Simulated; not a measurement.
# TiO (charge +1): single-point calculation

TiO, charge +1, multiplicity 4, computed with UKS B3LYP-D4/def2-TZVPP.

The geometry comes from this level: PBE0-D4/def2-TZVPP.

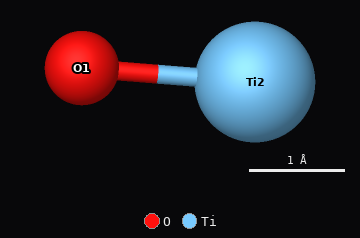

*The structure (ball-and-stick view, seen at a tilt; atoms are numbered from 1 in the order of the input). Sticks mark near contacts.*

Bond lengths as drawn: O–Ti 1.84 Å.

Input file
```yaml
crystal:
  periodic: [false, false, false]
  atoms:
    - { symbol: O, position_ang: [7.0e-08, 2.9e-07, -0.08287587] }
    - { symbol: Ti, position_ang: [-7.0e-08, -2.9e-07, 1.76075587] }
magnetization:
  spin_polarized: true
  initial_magnetization: 3
total_charge: 1
basis:
  gaussian: { orbitals: def2-TZVPP }
hamiltonian:
  xc: { name: B3LYP }
  dispersion: d4
```

Run on 2 threads of Arm Neoverse V1, 24 GiB of memory available, shared host.

Launch command:
```bash
dft run input.yaml --threads 2 --pin off --max-ram 5120MiB --backend cpu --events-out ev --progress --plain --runs-dir out
```

Log
```
Engine: dft, aarch64-unknown-linux-gnu
Functional definition: B3LYP
  parameter a0 = 0.2
  parameter ax = 0.72
  parameter ac = 0.81
  exchange = (1 - a0 - ax)*slater_x + ax*b88_x + a0*exact_x
  correlation = (1 - ac)*vwn_rpa_c + ac*lyp_c
649 factors; their error is unknown
mean field evaluation 1: about -25137.7196 eV, gradient 6.3e1 eV
mean field evaluation 2: about -24946.2632 eV, gradient 1.3e2 eV
mean field evaluation 4: about -25149.4574 eV, gradient 2.2e1 eV
mean field evaluation 8: about -25151.6423 eV, gradient 1.2e-1 eV
mean field evaluation 16: about -25151.7486 eV, gradient 3.1e-4 eV
mean field evaluation 32: about -25152.8472 eV, gradient 1.8e-2 eV
mean field evaluation 64: about -25151.7851 eV, gradient 5.6e-1 eV
mean field -25152.84720895 eV, -924.3500857166 hartree, gradient 2.1e-6 eV, S^2 3.752946; 7 other end points of the search recorded, 0 dependent functions left out
reference -25152.84742659 eV, -924.3500937147 hartree; 16, 13 occupied and 79, 82 virtual orbitals, 649 factors
Total energy: -25152.89892620 eV, -924.3519862908 hartree
```

Summary

```json
{"quantity": "outcome", "value": "converged"}
{"quantity": "total energy", "value": "−25152.8989 eV"}
{"quantity": "mean-field energy", "value": "−25152.8474 eV"}
{"quantity": "⟨S²⟩", "value": "3.753"}
{"quantity": "SCF solution under orbital rotations", "value": "stable"}
{"quantity": "wall time", "value": "14 s (CPU time 27 s)"}
{"quantity": "peak memory", "value": "0.22 GiB"}
```
